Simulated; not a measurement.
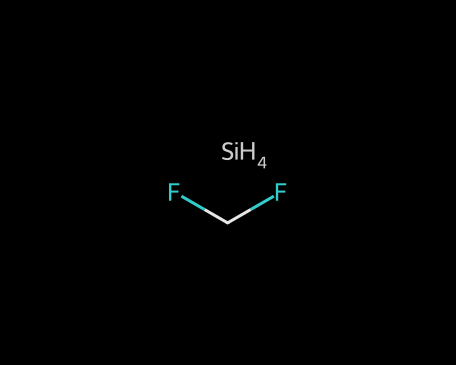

Simulated data, not a measurement (program: the program).

2D structure.

Q: Write the SMILES.

A: FCF.[SiH4]

Q: What is the molecular formula?

A: CH6F2Si.

Q: An optimisation with PBE-D4/def2-SVP gave a structure of which point group?

A: C1.

The run behind this (10 atoms in its input) took 8.5 s on 4 threads of Intel Xeon Platinum 8581C. The host was shared with other jobs. The program was a development build.
